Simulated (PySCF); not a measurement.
# Geometry relaxation, with input and output: CHFO

System: CHFO (formyl fluoride), SMILES O=CF.
Method: PBE/def2-TZVP, RKS (PySCF 2.14.0).

The geometry comes from this level: GFN2-xTB symmetrised. Figures and captions count atoms from 1; the log counts them from 0 in places.

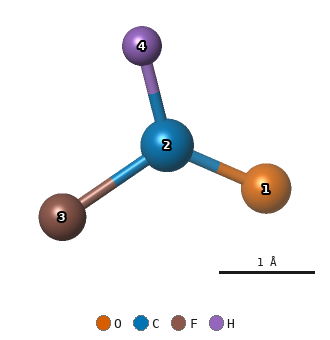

**Figure 1.** The starting structure (ball-and-stick view, seen at a tilt; atoms are numbered from 1 in the order of the input). Bond lengths as drawn: C–F 1.34 Å, C–H 1.10 Å and C–O 1.17 Å.

### Input (calc.py)
```python
from pyscf import gto, dft, symm
from pyscf.hessian import thermo
from pyscf.geomopt.geometric_solver import kernel as optimise

system = gto.M(
    atom='''
O     -0.819458     0.526730     0.633540
C      0.020482     0.404050    -0.173510
F      0.654592    -0.760150    -0.377790
H      0.425272     1.152220    -0.868000
''',
    basis='def2-tzvp',
    spin=0,
    verbose=3,
    max_memory=1860,
)

calc0 = dft.RKS(system)
calc0.xc = 'pbe'
calc0.grids.level = 4
calc0.conv_tol = 1e-10
converged, mol_eq = optimise(calc0, maxsteps=80)
print('converged:', converged)
print(mol_eq.tostring())

calc0.reset(mol_eq)
system = mol_eq
calc0.kernel()
etot = calc0.e_tot
print('Final energy', etot)
hess = calc0.Hessian().kernel()
modes = thermo.harmonic_analysis(system, hess)
thermo.dump_normal_mode(system, modes)
symm.geom.TOLERANCE = 1e-3  # for the symmetry number
th = thermo.thermo(calc0, modes['freq_au'], 298.15, 101325)
thermo.dump_thermo(system, th)
```

Run on 1 thread of Intel Xeon @ 2.50GHz (Skylake/Cascade Lake), 189 GiB of memory available, shared host.

Launch command:
```bash
OMP_NUM_THREADS=1 python calc.py
```

### The program's output
```
#|     Arguments passed to driver run_optimizer():      |#
customengine              <pyscf.geomopt.geometric_solver.PySCFEngine object>
maxiter                   80
----------------------------------------------------------
Custom engine selected.
Bonds will be generated from interatomic distances less than 1.20 times sum of covalent radii
12 internal coordinates being used (instead of 12 Cartesians)
Internal coordinate system (atoms numbered from 1):
Distance 1-2
Distance 2-3
Distance 2-4
Angle 1-2-4
Angle 3-2-4
Out-of-Plane 2-1-3-4
Translation-X 1-4
Translation-Y 1-4
Translation-Z 1-4
Rotation-A 1-4
Rotation-B 1-4
Rotation-C 1-4
<class 'geometric.internal.Distance'> : 3
<class 'geometric.internal.Angle'> : 2
<class 'geometric.internal.OutOfPlane'> : 1
<class 'geometric.internal.TranslationX'> : 1
<class 'geometric.internal.TranslationY'> : 1
<class 'geometric.internal.TranslationZ'> : 1
<class 'geometric.internal.RotationA'> : 1
<class 'geometric.internal.RotationB'> : 1
<class 'geometric.internal.RotationC'> : 1
> ===== Optimization Info: ====
> Job type: Energy minimization
> Maximum number of optimization cycles: 80
> Initial / maximum trust radius (Angstrom): 0.100 / 0.300
> Convergence Criteria:
> Will converge when all 5 criteria are reached:
>  |Delta-E| < 1.00e-06
>  RMS-Grad  < 3.00e-04
>  Max-Grad  < 4.50e-04
>  RMS-Disp  < 1.20e-03
>  Max-Disp  < 1.80e-03
> === End Optimization Info ===

Geometry optimization cycle 1
Cartesian coordinates (Angstrom)
 Atom        New coordinates             dX        dY        dZ
   O  -0.819458   0.526730   0.633540    0.000000  0.000000  0.000000
   C   0.020482   0.404050  -0.173510    0.000000  0.000000  0.000000
   F   0.654592  -0.760150  -0.377790    0.000000  0.000000  0.000000
   H   0.425272   1.152220  -0.868000    0.000000  0.000000  0.000000

WARN: Mole.unit (angstrom) is changed to Bohr

converged SCF energy = -213.649179985082
--------------- RKS_Scanner gradients ---------------
         x                y                z
0 O     0.0221749087    -0.0063242477    -0.0201643627
1 C    -0.0120524087    -0.0030009284     0.0134294350
2 F    -0.0089484453     0.0137388644     0.0038747583
3 H    -0.0011902046    -0.0043990492     0.0028558613
----------------------------------------------
cycle 1: E = -213.649179985  dE = -213.649  norm(grad) = 0.039821
Step    0 : Gradient = 1.991e-02/3.063e-02 (rms/max) Energy = -213.6491799851
Hessian Eigenvalues: 4.50000e-02 5.00000e-02 5.00000e-02 ... 3.38877e-01 5.69062e-01 1.20692e+00

Geometry optimization cycle 2
Cartesian coordinates (Angstrom)
 Atom        New coordinates             dX        dY        dZ
   O  -0.837762   0.559496   0.640128   -0.018304  0.032766  0.006588
   C   0.015823   0.388030  -0.163200   -0.004659 -0.016020  0.010310
   F   0.681939  -0.769863  -0.401453    0.027347 -0.009713 -0.023663
   H   0.421573   1.144567  -0.861053   -0.003699 -0.007653  0.006947
converged SCF energy = -213.649231320709
--------------- RKS_Scanner gradients ---------------
         x                y                z
0 O     0.0000991289     0.0094844986    -0.0036084774
1 C    -0.0041302870    -0.0145795835     0.0094969007
2 F     0.0039565916     0.0057704879    -0.0061487380
3 H     0.0000681408    -0.0006550820     0.0002596648
----------------------------------------------
cycle 2: E = -213.649231321  dE = -5.13356e-05  norm(grad) = 0.0225846
Step    1 : Displace = 2.898e-02/3.829e-02 (rms/max) Trust = 1.000e-01 (=) Grad = 1.129e-02/1.788e-02 (rms/max) E (change) = -213.6492313207 (-5.134e-05) Quality = 0.057
Hessian Eigenvalues: 4.50015e-02 4.99993e-02 5.00000e-02 ... 3.85668e-01 6.42552e-01 1.06338e+00

Geometry optimization cycle 3
Cartesian coordinates (Angstrom)
 Atom        New coordinates             dX        dY        dZ
   O  -0.834112   0.543647   0.642389    0.003651 -0.015849  0.002261
   C   0.019548   0.397704  -0.170573    0.003726  0.009674 -0.007373
   F   0.671764  -0.775750  -0.388895   -0.010175 -0.005887  0.012558
   H   0.424408   1.156555  -0.868492    0.002836  0.011988 -0.007439
converged SCF energy = -213.649896274851
--------------- RKS_Scanner gradients ---------------
         x                y                z
0 O    -0.0030533360     0.0036962748     0.0017742019
1 C     0.0011234938    -0.0059378177     0.0009139789
2 F     0.0015096071     0.0013189730    -0.0019912993
3 H     0.0004081685     0.0009418220    -0.0007024274
----------------------------------------------
cycle 3: E = -213.649896275  dE = -0.000664954  norm(grad) = 0.00854513
Step    2 : Displace = 1.528e-02/1.717e-02 (rms/max) Trust = 1.449e-02 (-) Grad = 4.273e-03/6.112e-03 (rms/max) E (change) = -213.6498962749 (-6.650e-04) Quality = 0.857
Hessian Eigenvalues: 4.50006e-02 4.99993e-02 5.00000e-02 ... 4.49157e-01 7.11674e-01 1.01417e+00

Geometry optimization cycle 4
Cartesian coordinates (Angstrom)
 Atom        New coordinates             dX        dY        dZ
   O  -0.830053   0.534805   0.640982    0.004058 -0.008843 -0.001407
   C   0.021736   0.403472  -0.172901    0.002188  0.005768 -0.002328
   F   0.665427  -0.775320  -0.382863   -0.006336  0.000430  0.006032
   H   0.425026   1.158505  -0.870489    0.000618  0.001950 -0.001997
converged SCF energy = -213.649976142872
--------------- RKS_Scanner gradients ---------------
         x                y                z
0 O     0.0007328832    -0.0004737974    -0.0008031119
1 C     0.0006074413    -0.0005007632     0.0001956757
2 F    -0.0010717574     0.0014035210     0.0003803191
3 H    -0.0002830549    -0.0004130051     0.0002217253
----------------------------------------------
cycle 4: E = -213.649976143  dE = -7.9868e-05  norm(grad) = 0.00237227
Step    3 : Displace = 7.496e-03/9.632e-03 (rms/max) Trust = 2.049e-02 (+) Grad = 1.186e-03/1.806e-03 (rms/max) E (change) = -213.6499761429 (-7.987e-05) Quality = 0.856
Hessian Eigenvalues: 4.55095e-02 4.99936e-02 5.00000e-02 ... 4.33988e-01 7.69990e-01 1.03265e+00

Geometry optimization cycle 5
Cartesian coordinates (Angstrom)
 Atom        New coordinates             dX        dY        dZ
   O  -0.829571   0.535682   0.642611    0.000482  0.000877  0.001629
   C   0.018822   0.402268  -0.175570   -0.002914 -0.001204 -0.002669
   F   0.667338  -0.776740  -0.382336    0.001911 -0.001420  0.000527
   H   0.426145   1.159573  -0.869754    0.001119  0.001067  0.000735
converged SCF energy = -213.649976372146
--------------- RKS_Scanner gradients ---------------
         x                y                z
0 O    -0.0000293195     0.0000957799     0.0007359280
1 C    -0.0002416463    -0.0006926441    -0.0014771169
2 F    -0.0000367664     0.0003578658     0.0004234193
3 H     0.0002933654     0.0002543248     0.0003114832
----------------------------------------------
cycle 5: E = -213.649976372  dE = -2.29274e-07  norm(grad) = 0.00195656
Step    4 : Displace = 2.710e-03/4.223e-03 (rms/max) Trust = 2.898e-02 (+) Grad = 9.783e-04/1.649e-03 (rms/max) E (change) = -213.6499763721 (-2.293e-07) Quality = 0.032
Hessian Eigenvalues: 4.99001e-02 5.00000e-02 5.00000e-02 ... 3.68524e-01 6.78908e-01 1.06394e+00

Geometry optimization cycle 6
Cartesian coordinates (Angstrom)
 Atom        New coordinates             dX        dY        dZ
   O  -0.830421   0.535961   0.642180   -0.000850  0.000279 -0.000431
   C   0.020171   0.402690  -0.173829    0.001349  0.000422  0.001741
   F   0.667536  -0.777280  -0.383126    0.000198 -0.000540 -0.000790
   H   0.425597   1.159248  -0.870212   -0.000548 -0.000324 -0.000458
converged SCF energy = -213.649981523857
--------------- RKS_Scanner gradients ---------------
         x                y                z
0 O    -0.0004841738     0.0002372837     0.0006340780
1 C     0.0002685507    -0.0004579319    -0.0007265877
2 F     0.0000986114    -0.0000151097     0.0000631087
3 H     0.0001026825     0.0002516461     0.0000234978
----------------------------------------------
cycle 6: E = -213.649981524  dE = -5.15171e-06  norm(grad) = 0.00126131
Step    5 : Displace = 1.376e-03/2.218e-03 (rms/max) Trust = 1.355e-03 (-) Grad = 6.307e-04/8.999e-04 (rms/max) E (change) = -213.6499815239 (-5.152e-06) Quality = 0.829
Hessian Eigenvalues: 4.99057e-02 5.00000e-02 5.00000e-02 ... 3.69337e-01 6.98262e-01 1.00102e+00

Geometry optimization cycle 7
Cartesian coordinates (Angstrom)
 Atom        New coordinates             dX        dY        dZ
   O  -0.830330   0.535416   0.641732    0.000091 -0.000545 -0.000448
   C   0.020932   0.403117  -0.172877    0.000761  0.000427  0.000952
   F   0.667289  -0.776889  -0.383244   -0.000248  0.000390 -0.000118
   H   0.425519   1.158394  -0.870382   -0.000079 -0.000854 -0.000171
converged SCF energy = -213.649982465329
--------------- RKS_Scanner gradients ---------------
         x                y                z
0 O     0.0001534407    -0.0000343894    -0.0001890870
1 C     0.0000551127    -0.0001114678     0.0000990597
2 F    -0.0001596975     0.0002493979     0.0000269898
3 H    -0.0000632921    -0.0000875249     0.0000574415
----------------------------------------------
cycle 7: E = -213.649982465  dE = -9.41472e-07  norm(grad) = 0.000434917
```

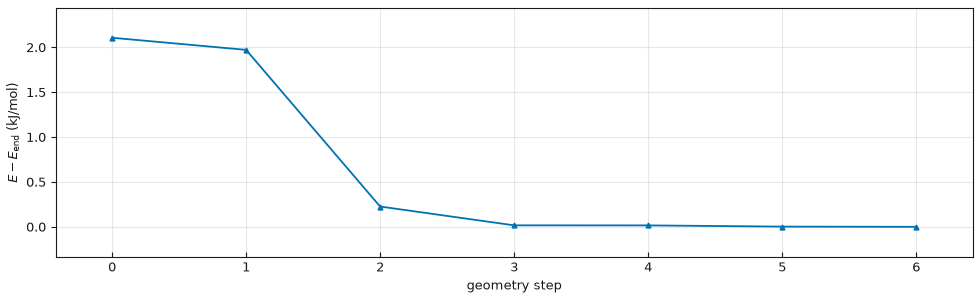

**Figure 2.** Progress of the relaxation, step by step (steps are counted from 0).

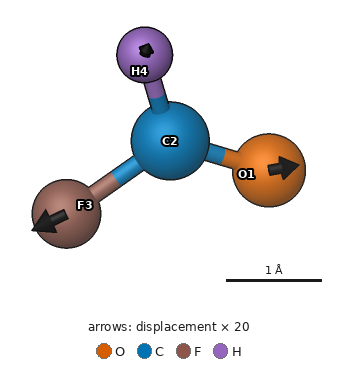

**Figure 3.** The starting structure with the displacements as black arrows, magnified 20 times (ball-and-stick view, seen at a tilt). The two geometries are laid on each other by the best rigid fit. The energy falls by 2.11 kJ/mol in 6 geometry steps. Largest force component: 1.1 eV/Å at the start, 0.013 eV/Å at the end. The largest move after the best rigid fit is that of F3, 0.021 Å. Largest moves by element: F 0.021 Å, O 0.017 Å, H 0.007 Å. C stays in place. Distances before and after: C2–F3 1.341 → 1.362 Å, O1–C2 1.171 → 1.186 Å, C2–H4 1.098 → 1.105 Å. (Atoms are counted from 1 in the order of the input.)

```
Step    6 : Displace = 8.647e-04/1.242e-03 (rms/max) Trust = 1.916e-03 (+) Grad = 2.175e-04/2.974e-04 (rms/max) E (change) = -213.6499824653 (-9.415e-07) Quality = 0.710
Hessian Eigenvalues: 4.99057e-02 5.00000e-02 5.00000e-02 ... 3.69337e-01 6.98262e-01 1.00102e+00
Converged! =D

converged: True
O          -0.83033017        0.53541578        0.64173207
C           0.02093232        0.40311713       -0.17287721
F           0.66728863       -0.77688941       -0.38324382
H           0.42551872        1.15839371       -0.87038247
converged SCF energy = -213.649982465329
Final energy -213.64998246532906
Mode                                 0                   1                   2
Irrep
Freq [cm^-1]                      636.9136            984.1745           1022.3633
Reduced mass [au]                  13.0340              1.6736              8.9533
Force const [Dyne/A]                3.1152              0.9551              5.5137
Char temp [K]                     916.3769           1416.0080           1470.9531
Normal mode                   x     y     z       x     y     z       x     y     z
       0   O                -0.08  0.13  0.03    0.03  0.01  0.03    0.02  0.03 -0.03
       1   C                -0.05 -0.07  0.08   -0.12 -0.05 -0.12    0.05 -0.21  0.03
       2   F                 0.10 -0.06 -0.08    0.02  0.01  0.02   -0.05  0.12 -0.00
       3   H                -0.03 -0.10  0.07    0.52  0.19  0.51    0.04 -0.20  0.03
Mode                                 3                   4                   5
Irrep
Freq [cm^-1]                     1309.3861           1834.2744           2997.5542
Reduced mass [au]                   1.1014              9.4298              1.0994
Force const [Dyne/A]                1.1125             18.6932              5.8202
Char temp [K]                    1883.9150           2639.1124           4312.8131
Normal mode                   x     y     z       x     y     z       x     y     z
       0   O                -0.03 -0.02  0.04   -0.12  0.02  0.11    0.01 -0.00 -0.01
       1   C                -0.02  0.05  0.00    0.15 -0.03 -0.15   -0.04 -0.05  0.06
       2   F                 0.00  0.02 -0.01   -0.00 -0.00  0.00    0.00 -0.00 -0.00
       3   H                 0.61 -0.62 -0.38    0.03  0.16 -0.09    0.34  0.65 -0.60
temperature 298.1500 [K]
pressure 101325.00 [Pa]
Rotational constants [GHz] 90.21384 11.50311 10.20223
Symmetry number 1
Zero-point energy (ZPE) 0.02001 [Eh]   52543.971 [J/mol]
                           tot       elec      trans        rot        vib
Entropy [J/mol/K]       247.196      0.000    157.031     87.635      2.530
Cv [J/mol/K]             32.763      0.000     12.472     12.472      7.819
Cp [J/mol/K]             41.077      0.000     20.786     12.472      7.819
Internal energy [J/mol]                      3718.434   3718.434  53136.469
Internal energy [Eh]   -213.62691  -213.64998
Enthalpy [J/mol]                             6197.391   3718.434  53136.469
Enthalpy [Eh]          -213.62597
Gibbs free energy [J/mol]                  -40621.253 -22410.071  52382.268
Gibbs free energy [Eh] -213.65404
```

### Trajectory as extended XYZ (Å, eV, eV/Å), 7 frames, from step=0 to step=6
```
4
Properties=species:S:1:pos:R:3:forces:R:3 step=0 energy=-5813.69036
O    -0.8195    0.5267    0.6335   -1.1403   0.3252   1.0369
C     0.0205    0.4041   -0.1735    0.6198   0.1543  -0.6906
F     0.6546   -0.7601   -0.3778    0.4601  -0.7065  -0.1992
H     0.4253    1.1522   -0.8680    0.0612   0.2262  -0.1469
4
Properties=species:S:1:pos:R:3:forces:R:3 step=1 energy=-5813.69175
O    -0.8378    0.5595    0.6401   -0.0051  -0.4877   0.1856
C     0.0158    0.3880   -0.1632    0.2124   0.7497  -0.4884
F     0.6819   -0.7699   -0.4015   -0.2035  -0.2967   0.3162
H     0.4216    1.1446   -0.8611   -0.0035   0.0337  -0.0134
4
Properties=species:S:1:pos:R:3:forces:R:3 step=2 energy=-5813.70985
O    -0.8341    0.5436    0.6424    0.1570  -0.1901  -0.0912
C     0.0195    0.3977   -0.1706   -0.0578   0.3053  -0.0470
F     0.6718   -0.7758   -0.3889   -0.0776  -0.0678   0.1024
H     0.4244    1.1566   -0.8685   -0.0210  -0.0484   0.0361
4
Properties=species:S:1:pos:R:3:forces:R:3 step=3 energy=-5813.71202
O    -0.8301    0.5348    0.6410   -0.0377   0.0244   0.0413
C     0.0217    0.4035   -0.1729   -0.0312   0.0257  -0.0101
F     0.6654   -0.7753   -0.3829    0.0551  -0.0722  -0.0196
H     0.4250    1.1585   -0.8705    0.0146   0.0212  -0.0114
4
Properties=species:S:1:pos:R:3:forces:R:3 step=4 energy=-5813.71203
O    -0.8296    0.5357    0.6426    0.0015  -0.0049  -0.0378
C     0.0188    0.4023   -0.1756    0.0124   0.0356   0.0760
F     0.6673   -0.7767   -0.3823    0.0019  -0.0184  -0.0218
H     0.4261    1.1596   -0.8698   -0.0151  -0.0131  -0.0160
4
Properties=species:S:1:pos:R:3:forces:R:3 step=5 energy=-5813.71217
O    -0.8304    0.5360    0.6422    0.0249  -0.0122  -0.0326
C     0.0202    0.4027   -0.1738   -0.0138   0.0235   0.0374
F     0.6675   -0.7773   -0.3831   -0.0051   0.0008  -0.0032
H     0.4256    1.1592   -0.8702   -0.0053  -0.0129  -0.0012
4
Properties=species:S:1:pos:R:3:forces:R:3 step=6 energy=-5813.71219
O    -0.8303    0.5354    0.6417   -0.0079   0.0018   0.0097
C     0.0209    0.4031   -0.1729   -0.0028   0.0057  -0.0051
F     0.6673   -0.7769   -0.3832    0.0082  -0.0128  -0.0014
H     0.4255    1.1584   -0.8704    0.0033   0.0045  -0.0030
```

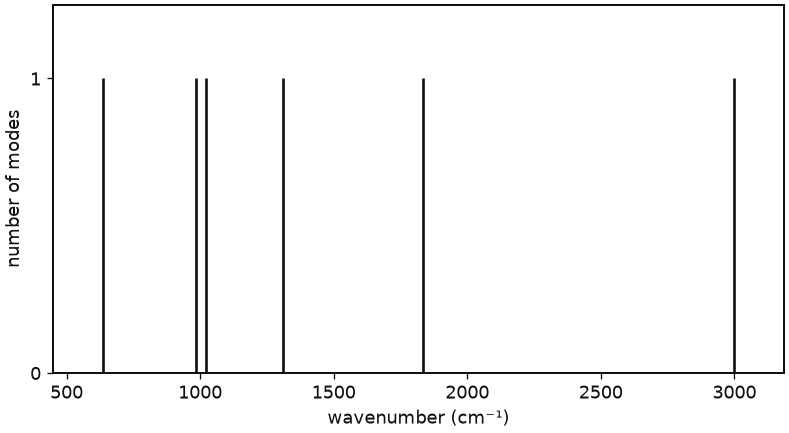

**Figure 4.** Harmonic vibrational wavenumbers from the force constants; neighbouring modes closer than 11 cm⁻¹ are counted in one stick. 6 modes from 637 to 2998 cm⁻¹, none imaginary.

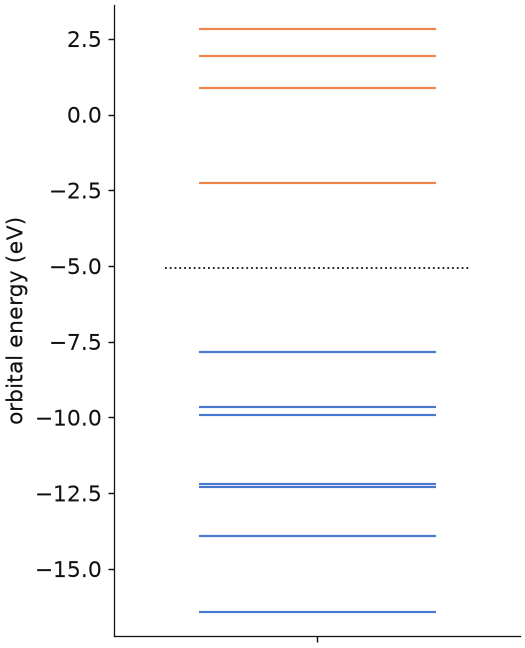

**Figure 5.** Orbital energies near the frontier; the dotted line parts filled from empty levels, and levels within 0.02 eV of each other stand side by side. Highest filled −7.85 eV, lowest empty −2.27 eV, 5.58 eV apart.

### Summary

```csv
quantity,value
outcome,converged
total energy,−213.649982 hartree
basis functions,99
HOMO,−7.85 eV
LUMO,−2.27 eV
zero-point energy,0.020013 hartree
dipole moment,1.97 D
"wavenumbers, lowest and highest",637 and 2998 cm⁻¹
wall time,7.1 min
peak memory,1.4 GiB
```
